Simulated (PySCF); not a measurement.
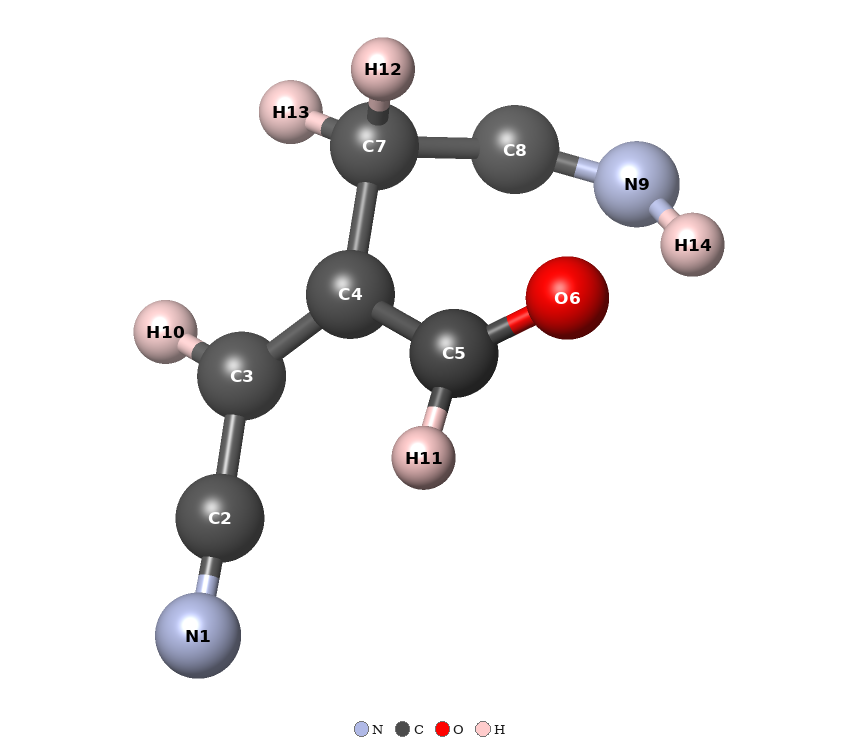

State: neutral, doublet. Computed geometry: GFN2-xTB optimisation. No frequency run is at hand to confirm it as a minimum. Level of theory: UKS B3LYP, pcH-1 on C H N O, non-relativistic (PySCF 2.14.0). Fermi-contact and spin-dipolar terms alone, no spin-orbit part.

### Which nucleus has the largest dipolar (anisotropic) hyperfine coupling?

13C at C8: principal values −39.1, −33.7, 72.7 MHz.

List the isotropic and dipolar parts for the nuclei with the largest dipolar parts, one of each equivalent set.

```csv
atom,isotope,a_iso (MHz),dipolar part (MHz)
C8,13C,244.8,"−39.1, −33.7, 72.7"
C3,13C,23.0,"−22.5, −22.4, 44.9"
C4,13C,14.2,"−13.3, 0.9, 12.5"
N9,14N,82.7,"−7.4, −4.8, 12.2"
C5,13C,5.6,"−5.7, −5.0, 10.7"
N1,14N,2.9,"−5.8, −4.4, 10.2"
H10,1H,−17.7,"−9.5, −0.6, 10.1"
H14,1H,178.3,"−7.1, −1.6, 8.8"
```

The PySCF run behind this (14 atoms in its input) took 64 s on one thread of Arm Neoverse V2, with a peak memory of 0.97 GiB. The host was shared, so the time is rough.
